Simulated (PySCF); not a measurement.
**Run report: C$_{4}$H$_{9}$B, excited-state calculation**

C$_{4}$H$_{9}$B, computed with TDDFT PBE0/def2-SVPD, vertical, gas phase, core orbitals frozen in the response (PySCF 2.14.0).

The geometry comes from this level: GFN2-xTB.

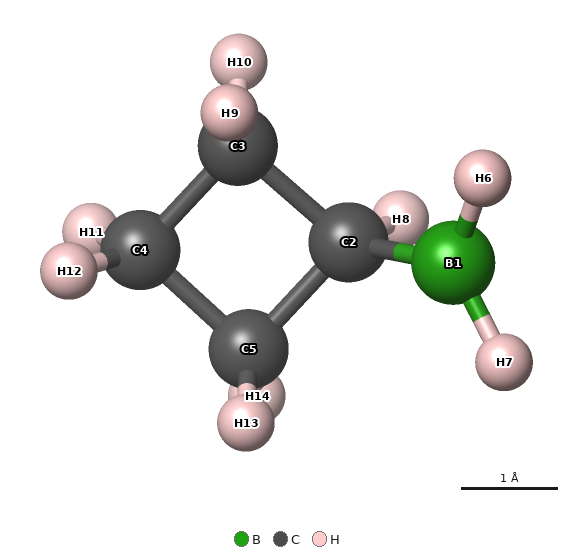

**Figure 1.** The structure as given in the input (ball-and-stick view, seen at a tilt; atoms are numbered from 1 in the order of the input).

The input:
```
{"job": {"kind": "uv", "xc": "PBE0", "basis": "def2-SVPD", "nstates": 6, "ntriplets": 2}, "charge": 0, "multiplicity": 1}
B      1.776513    -0.945306     0.022268
C      0.431441    -0.327753    -0.479761
C      0.099949     1.160204    -0.217678
C     -1.264342     0.752476     0.356082
C     -0.901329    -0.730773     0.200049
H      2.737586    -0.283427     0.101737
H      1.825534    -2.081531     0.295468
H      0.380404    -0.541800    -1.554153
H      0.759484     1.631144     0.508885
H      0.055231     1.790004    -1.104623
H     -2.107689     1.062715    -0.258348
H     -1.444758     1.074972     1.379931
H     -0.765447    -1.250173     1.146586
H     -1.583255    -1.311226    -0.418609
```

The first line tells a small driver script what to run in PySCF; the rest is the geometry in Å.

Run on 1 CPU thread, shared host.

Launch command:
```bash
OMP_NUM_THREADS=1 python <driver script> task.json out
```

The program's output:
```
coarse grid: 11016 points
cycle   1  E = -182.2157440488  dE =  3.691e-01  |g| = 3.272e-01  |ddm| = 4.995e+00
cycle   2  E = -182.2067284614  dE =  9.016e-03  |g| = 3.914e-01  |ddm| = 1.189e+00
cycle   3  E = -182.2474539540  dE = -4.073e-02  |g| = 3.887e-02  |ddm| = 5.440e-01
cycle   4  E = -182.2478124906  dE = -3.585e-04  |g| = 9.127e-03  |ddm| = 1.492e-01
cycle   5  E = -182.2478363868  dE = -2.390e-05  |g| = 2.879e-03  |ddm| = 3.151e-02
cycle   6  E = -182.2478386191  dE = -2.232e-06  |g| = 6.140e-04  |ddm| = 8.574e-03
final grid: 104392 points
cycle   7  E = -182.2775467181  dE = -3.432e-05  |g| = 7.609e-03  |ddm| = 1.309e-01
cycle   8  E = -182.2775376668  dE =  9.051e-06  |g| = 9.722e-03  |ddm| = 2.514e-02
cycle   9  E = -182.2775624535  dE = -2.479e-05  |g| = 5.192e-04  |ddm| = 1.363e-02
cycle  10  E = -182.2775625288  dE = -7.529e-08  |g| = 8.776e-05  |ddm| = 1.806e-03
cycle  11  E = -182.2775625309  dE = -2.129e-09  |g| = 3.691e-05  |ddm| = 3.078e-04
cycle  12  E = -182.2775625312  dE = -3.445e-10  |g| = 8.321e-06  |ddm| = 1.064e-04
```

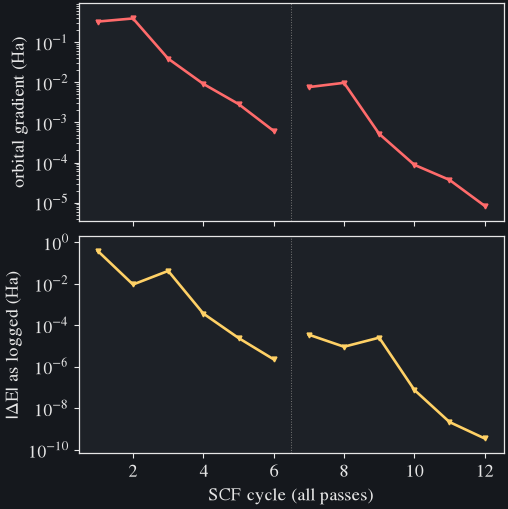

**Figure 2.** Convergence of the self-consistent field: orbital gradient and size of the energy change against the SCF cycle. The dotted line marks the change from a coarse to the final integration grid. The first 6 cycles use a coarse grid, the final grid takes over at cycle 7, and the field converges after 12 cycles in all.

```
converged SCF energy = -182.2775625312

Static polarisability (au): isotropic 59.630, principal 51.074 59.845 67.969

Singlet excitations
state   eV       nm        f      main configurations
  1   5.1597    240.3   0.00587   H->L 0.97
  2   5.4986    225.5   0.00162   H-1->L 0.90, H-3->L 0.09
  3   6.1923    200.2   0.03433   H-2->L 0.99
  4   6.4127    193.3   0.00079   H-3->L 0.85, H-1->L 0.10
  5   7.6777    161.5   0.02090   H->L+1 0.53, H-4->L 0.42
  6   7.7921    159.1   0.02542   H-4->L 0.53, H->L+1 0.43

Triplet excitations (Tamm-Dancoff, eV): 4.6314 4.9705
```

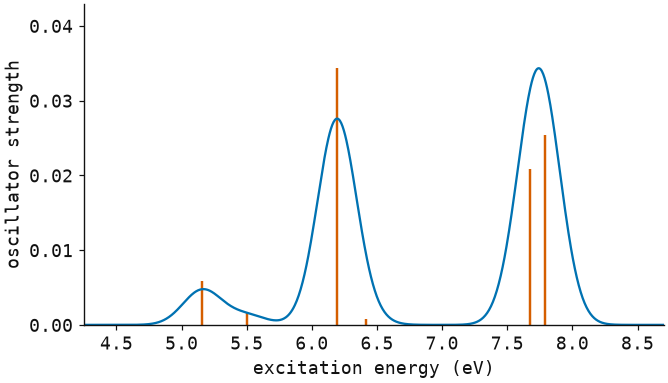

**Figure 3.** Computed excitations as sticks (degenerate states added up, dark ones marked on the axis), with a Gaussian envelope of 0.35 eV full width at half maximum, scaled to the tallest. Of the 6 states the lowest lies at 5.16 eV (f = 0.006); the strongest line is at 6.19 eV, or 200 nm (f = 0.034).

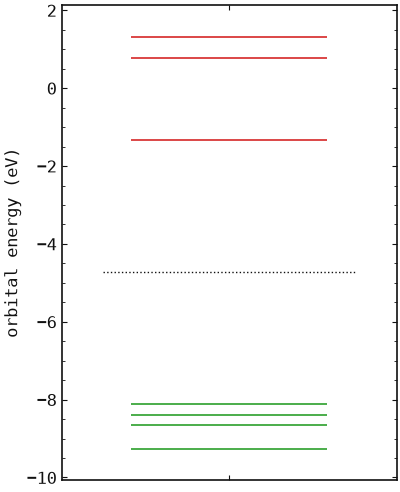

**Figure 4.** Orbital energies near the frontier; the dotted line parts filled from empty levels, and levels within 0.02 eV of each other stand side by side. Highest filled −8.12 eV, lowest empty −1.32 eV, 6.80 eV apart.

Results in brief:

| quantity | value |
| --- | --- |
| outcome | converged |
| total energy | −182.277563 hartree |
| HOMO | −8.12 eV |
| LUMO | −1.32 eV |
| dipole moment | 0.72 D |
| mean polarisability | 59.63 a.u. |
| lowest singlet excitation | 5.16 eV |
| wall time | 14 s |
| peak memory | 0.74 GiB |

Hardware used: one thread of Arm Neoverse V2. The machine was shared with other jobs.
